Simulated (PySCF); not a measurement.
# Run report: C₃H₁₁FOSi₂, geometry relaxation (part 1 of 2)

System: C₃H₁₁FOSi₂, SMILES OC(F)(C[SiH3])C[SiH3].
Method: PBE0-D3(BJ)/def2-SVP geometry optimisation, gas phase (PySCF 2.14.0).

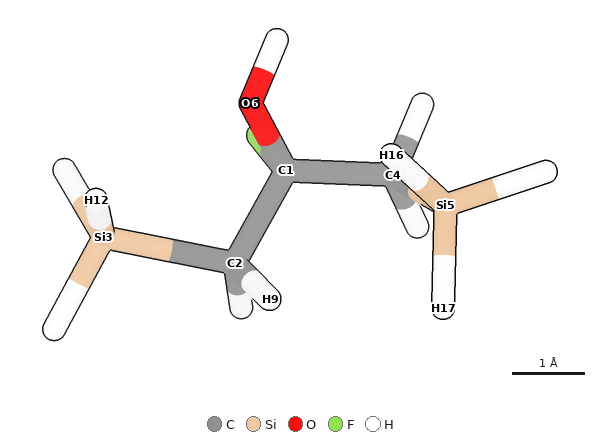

Figure 1. The structure as given in the input (stick view, seen at a tilt; atoms are numbered from 1 in the order of the input). Bond lengths as drawn: C–C 1.49 to 1.50 Å, C–F 1.41 Å, C–H 1.07 to 1.10 Å, C–O 1.42 Å, C–Si 1.91 to 1.94 Å, H–O 0.97 Å and H–Si 1.44 to 1.48 Å.

**Input**
```
{"job": {"xc": "PBE0", "basis": "def2-SVP", "d3": "d3bj", "grid": 2, "kind": "geom", "shake": 0.01}, "charge": 0, "multiplicity": 1}
C      0.459432     0.261397     0.536249
C      0.867775    -0.364960    -0.767276
Si     1.389295     1.003525    -1.992716
C     -0.299388    -0.611279     1.479348
Si    -2.052902    -1.097808     0.800559
O     -0.251853     1.449199     0.211278
F      1.617007     0.690733     1.213757
H      1.692652    -1.057220    -0.555559
H      0.034481    -0.919456    -1.150748
H      2.326322     1.925062    -1.313875
H      2.091414     0.315574    -3.074698
H      0.235042     1.694592    -2.493633
H     -0.464418    -0.074595     2.425079
H      0.253170    -1.497148     1.690201
H     -2.871903    -1.484380     1.965121
H     -2.663308     0.053009     0.125173
H     -1.919572    -2.224161    -0.096451
H     -0.462019     1.943559     1.024106
```

The first line tells a small driver script what to run in PySCF; the rest is the geometry in Å.

Machine: 1 CPU thread, shared host.

Launch command:
```bash
OMP_NUM_THREADS=1 python <driver script> task.json out
```

**Log**
```
step   0  E = -874.02711081  max force = 0.036946
step   1  E = -874.03549317  max force = 0.009801
step   2  E = -874.03585336  max force = 0.002202
step   3  E = -874.03598315  max force = 0.000773
step   4  E = -874.03612686  max force = 0.003238
step   5  E = -874.03630072  max force = 0.003911
step   6  E = -874.03649719  max force = 0.002538
step   7  E = -874.03665356  max force = 0.001326
step   8  E = -874.03678618  max force = 0.002037
step   9  E = -874.03695629  max force = 0.003596
step  10  E = -874.03712074  max force = 0.003391
step  11  E = -874.03724343  max force = 0.002176
step  12  E = -874.03730218  max force = 0.000871
step  13  E = -874.03730985  max force = 0.000635
step  14  E = -874.03731831  max force = 0.000374
optimisation converged
```

**Trajectory as extended XYZ (Å, eV, eV/Å), 15 frames, from step=0 to step=14**
```
18
Properties=species:S:1:pos:R:3:forces:R:3 step=0 energy=-23783.48910
C     0.4594    0.2614    0.5363    0.1922   1.8999   0.3100
C     0.8678   -0.3650   -0.7673    0.7812   0.8043   0.3612
Si    1.3893    1.0035   -1.9927    0.4620  -0.7153   0.9577
C    -0.2994   -0.6113    1.4793   -1.8158   0.5769  -0.3684
Si   -2.0529   -1.0978    0.8006    0.9634   0.5705   0.9262
O    -0.2519    1.4492    0.2113    0.2436  -0.6249   0.4345
F     1.6170    0.6907    1.2138   -0.2941  -0.3407  -0.3034
H     1.6926   -1.0572   -0.5556    0.0344  -0.1119  -0.1260
H     0.0345   -0.9195   -1.1507   -0.6983  -0.6140  -0.5762
H     2.3263    1.9251   -1.3139    0.1360   0.1860   0.0074
H     2.0914    0.3156   -3.0747    0.3198  -0.1967  -0.6147
H     0.2350    1.6946   -2.4936   -0.8175   0.5432  -0.5115
H    -0.4644   -0.0746    2.4251    0.1146   0.0428   0.1151
H     0.2532   -1.4971    1.6902    0.6938  -1.0694   0.3389
H    -2.8719   -1.4844    1.9651   -0.2596  -0.1454   0.2336
H    -2.6633    0.0530    0.1252   -0.2336   0.2813  -0.2318
H    -1.9196   -2.2242   -0.0964   -0.0069  -0.7209  -0.6456
H    -0.4620    1.9436    1.0241    0.1849  -0.3656  -0.3069
18
Properties=species:S:1:pos:R:3:forces:R:3 step=1 energy=-23783.71720
C     0.4427    0.3185    0.5604    0.1389  -0.5040  -0.0540
C     0.8206   -0.2998   -0.7765    0.0011  -0.0505  -0.0325
Si    1.4898    0.9691   -2.0235   -0.0353   0.0031   0.0848
C    -0.3730   -0.5879    1.4760    0.0347  -0.0555   0.0411
Si   -2.0812   -1.1064    0.8480   -0.0626   0.0870  -0.0261
O    -0.1840    1.5139    0.3148   -0.0220   0.2498  -0.0303
F     1.6326    0.5651    1.2362    0.0363   0.1953   0.0307
H     1.5813   -1.0727   -0.5861   -0.0435  -0.0139  -0.0146
H    -0.0507   -0.8080   -1.2253    0.0512   0.0589  -0.0239
H     2.4684    1.8971   -1.3865    0.0027  -0.0165  -0.0031
H     2.1774    0.2471   -3.1393    0.0065  -0.0600   0.0338
H     0.3682    1.7438   -2.6164   -0.0526   0.0804  -0.0508
H    -0.4940   -0.0622    2.4400   -0.0055  -0.0297   0.0152
H     0.2157   -1.4953    1.6951   -0.0307   0.0633   0.0240
H    -2.9198   -1.5533    2.0029    0.0355   0.0028  -0.0062
H    -2.7524    0.0413    0.1678   -0.0339  -0.0171   0.0284
H    -1.9780   -2.2372   -0.1200    0.0279  -0.0349  -0.0360
H    -0.3823    1.9363    1.1588   -0.0487   0.0416   0.0196
18
Properties=species:S:1:pos:R:3:forces:R:3 step=2 energy=-23783.72700
C     0.4439    0.3172    0.5589    0.0368  -0.1132   0.0416
C     0.8145   -0.2998   -0.7801    0.0204   0.0104   0.0607
Si    1.4903    0.9694   -2.0179   -0.0180   0.0325   0.0050
C    -0.3705   -0.5877    1.4787    0.0430   0.0417  -0.0055
Si   -2.0792   -1.1084    0.8477   -0.0019   0.0186  -0.0291
O    -0.1860    1.5182    0.3092   -0.0575   0.0549  -0.0515
F     1.6318    0.5906    1.2319   -0.0239  -0.0007  -0.0264
H     1.5669   -1.0817   -0.5974   -0.0115  -0.0183  -0.0124
H    -0.0592   -0.7948   -1.2349   -0.0044   0.0304  -0.0050
H     2.4860    1.8765   -1.3785    0.0043  -0.0034  -0.0057
H     2.1681    0.2237   -3.1246    0.0036  -0.0200   0.0054
H     0.3842    1.7704   -2.6180    0.0112   0.0074  -0.0033
H    -0.4944   -0.0670    2.4450    0.0025   0.0033  -0.0051
H     0.2198   -1.4916    1.6990   -0.0142  -0.0044   0.0169
H    -2.9018   -1.5731    2.0053    0.0111  -0.0115   0.0063
H    -2.7725    0.0347    0.1835   -0.0122  -0.0040   0.0220
H    -1.9642   -2.2331   -0.1301    0.0090   0.0069  -0.0098
H    -0.3962    1.9460    1.1486    0.0018  -0.0307  -0.0041
18
Properties=species:S:1:pos:R:3:forces:R:3 step=3 energy=-23783.73053
C     0.4382    0.3198    0.5553   -0.0005   0.0367   0.0154
C     0.8073   -0.2952   -0.7825    0.0286   0.0058   0.0398
Si    1.5010    0.9704   -2.0138    0.0050   0.0029  -0.0197
C    -0.3688   -0.5845    1.4793    0.0142   0.0336  -0.0086
Si   -2.0771   -1.1116    0.8525    0.0121  -0.0223  -0.0066
O    -0.2026    1.5174    0.2980   -0.0156  -0.0364  -0.0044
F     1.6247    0.6072    1.2238   -0.0250  -0.0138  -0.0197
H     1.5497   -1.0876   -0.6049   -0.0050  -0.0137  -0.0085
H    -0.0710   -0.7755   -1.2425   -0.0201   0.0141  -0.0124
H     2.5138    1.8566   -1.3729    0.0023   0.0033  -0.0012
H     2.1684    0.2039   -3.1135    0.0003   0.0071  -0.0058
H     0.4150    1.7953   -2.6209    0.0189  -0.0163   0.0126
H    -0.4922   -0.0667    2.4471    0.0052   0.0219  -0.0107
H     0.2246   -1.4861    1.6982   -0.0104  -0.0238   0.0143
H    -2.8783   -1.6032    2.0137   -0.0003  -0.0180   0.0024
H    -2.7957    0.0298    0.2142   -0.0043   0.0065   0.0150
H    -1.9540   -2.2220   -0.1418   -0.0029   0.0208  -0.0034
H    -0.4219    1.9414    1.1368   -0.0025  -0.0084   0.0014
18
Properties=species:S:1:pos:R:3:forces:R:3 step=4 energy=-23783.73444
C     0.4242    0.3283    0.5464   -0.0489   0.1665  -0.0235
C     0.7968   -0.2853   -0.7893    0.0152   0.0075   0.0020
Si    1.5305    0.9687   -2.0102    0.0346  -0.0351  -0.0215
C    -0.3683   -0.5779    1.4777   -0.0173  -0.0199  -0.0089
Si   -2.0777   -1.1214    0.8676    0.0256  -0.0387   0.0234
O    -0.2369    1.5167    0.2811    0.0294  -0.1038   0.0233
F     1.6065    0.6381    1.2093    0.0039  -0.0169   0.0027
H     1.5203   -1.0961   -0.6164   -0.0039  -0.0057   0.0103
H    -0.0882   -0.7402   -1.2619   -0.0201   0.0025  -0.0095
H     2.5667    1.8221   -1.3621   -0.0022   0.0074   0.0037
H     2.1835    0.1778   -3.1020   -0.0035   0.0276  -0.0109
H     0.4788    1.8291   -2.6270    0.0043  -0.0209   0.0168
H    -0.4870   -0.0625    2.4474    0.0054   0.0346  -0.0158
H     0.2314   -1.4766    1.6922   -0.0075  -0.0251   0.0152
H    -2.8368   -1.6688    2.0325   -0.0034  -0.0198  -0.0068
H    -2.8414    0.0202    0.2857   -0.0006   0.0154   0.0080
H    -1.9486   -2.1970   -0.1634   -0.0109   0.0240  -0.0052
H    -0.4725    1.9342    1.1187    0.0003   0.0005  -0.0034
18
Properties=species:S:1:pos:R:3:forces:R:3 step=5 energy=-23783.73917
C     0.4017    0.3446    0.5315   -0.0862   0.2011  -0.0727
C     0.7836   -0.2711   -0.7989    0.0105  -0.0098  -0.0492
Si    1.5786    0.9614   -2.0039    0.0499  -0.0527  -0.0133
C    -0.3690   -0.5686    1.4726   -0.0284  -0.0658   0.0013
Si   -2.0800   -1.1361    0.8916    0.0259  -0.0304   0.0350
O    -0.2875    1.5148    0.2531    0.0567  -0.1222   0.0563
F     1.5772    0.6855    1.1893    0.0254  -0.0075   0.0289
H     1.4782   -1.1066   -0.6242   -0.0021   0.0006   0.0236
H    -0.1082   -0.6909   -1.2911   -0.0084  -0.0092   0.0020
H     2.6389    1.7728   -1.3410   -0.0055   0.0082   0.0054
H     2.2153    0.1475   -3.0888   -0.0048   0.0336  -0.0116
H     0.5714    1.8645   -2.6317   -0.0123  -0.0139   0.0131
H    -0.4791   -0.0549    2.4441    0.0000   0.0365  -0.0130
H     0.2403   -1.4631    1.6794   -0.0015  -0.0073   0.0155
H    -2.7715   -1.7765    2.0516   -0.0032  -0.0173  -0.0129
H    -2.9076    0.0072    0.4091    0.0001   0.0175   0.0048
H    -1.9535   -2.1456   -0.2037   -0.0143   0.0212  -0.0097
H    -0.5474    1.9246    1.0872   -0.0017   0.0174  -0.0034
18
Properties=species:S:1:pos:R:3:forces:R:3 step=6 energy=-23783.74452
C     0.3732    0.3655    0.5119   -0.0899   0.1305  -0.0706
C     0.7742   -0.2572   -0.8096    0.0024  -0.0069  -0.0706
Si    1.6387    0.9471   -1.9956    0.0367  -0.0400   0.0017
C    -0.3709   -0.5589    1.4638   -0.0189  -0.0936   0.0135
Si   -2.0845   -1.1496    0.9200    0.0113  -0.0084   0.0258
O    -0.3501    1.5094    0.2188    0.0540  -0.0804   0.0406
F     1.5370    0.7453    1.1688    0.0415   0.0093   0.0360
H     1.4359   -1.1167   -0.6229    0.0015   0.0113   0.0285
H    -0.1198   -0.6429   -1.3254    0.0045  -0.0229   0.0123
H     2.7145    1.7202   -1.3119   -0.0049   0.0036   0.0038
H     2.2649    0.1178   -3.0744   -0.0049   0.0221  -0.0068
H     0.6750    1.8878   -2.6350   -0.0198  -0.0007   0.0060
H    -0.4698   -0.0467    2.4374   -0.0042   0.0286  -0.0115
H     0.2513   -1.4475    1.6600    0.0020   0.0128   0.0154
H    -2.6871   -1.9137    2.0546   -0.0026  -0.0109  -0.0140
H    -2.9814   -0.0059    0.5822    0.0000   0.0120   0.0066
H    -1.9801   -2.0563   -0.2631   -0.0122   0.0154  -0.0142
H    -0.6394    1.9118    1.0467    0.0036   0.0184  -0.0027
18
Properties=species:S:1:pos:R:3:forces:R:3 step=7 energy=-23783.74878
C     0.3515    0.3797    0.4960   -0.0326  -0.0003  -0.0389
C     0.7761   -0.2524   -0.8148   -0.0035  -0.0078  -0.0521
Si    1.6832    0.9331   -1.9875    0.0014  -0.0032   0.0103
C    -0.3719   -0.5556    1.4559    0.0065  -0.0682   0.0146
Si   -2.0905   -1.1529    0.9398   -0.0079   0.0129   0.0055
O    -0.3981    1.4980    0.1872    0.0096  -0.0016   0.0106
F     1.5032    0.7946    1.1557    0.0235   0.0116   0.0276
H     1.4188   -1.1217   -0.6081    0.0107   0.0156   0.0178
H    -0.1135   -0.6254   -1.3474    0.0129  -0.0306   0.0144
H     2.7580    1.6930   -1.2876   -0.0009  -0.0031   0.0012
H     2.3121    0.1020   -3.0621   -0.0038   0.0018  -0.0011
H     0.7382    1.8872   -2.6350   -0.0117   0.0086  -0.0015
H    -0.4618   -0.0436    2.4309   -0.0058   0.0156  -0.0075
H     0.2603   -1.4390    1.6435    0.0010   0.0224   0.0118
H    -2.6217   -2.0267    2.0299   -0.0007  -0.0046  -0.0098
H    -3.0299   -0.0092    0.7435    0.0005   0.0033   0.0091
H    -2.0235   -1.9506   -0.3213   -0.0053   0.0105  -0.0142
H    -0.7094    1.8990    1.0077    0.0061   0.0172   0.0023
```

The PBE0-D3(BJ)/def2-SVP geometry optimisation behind this (18 atoms in its input) took 4.4 min of wall time on one thread of Arm Neoverse V2, with a peak memory of 0.81 GiB. The machine was shared with other jobs.
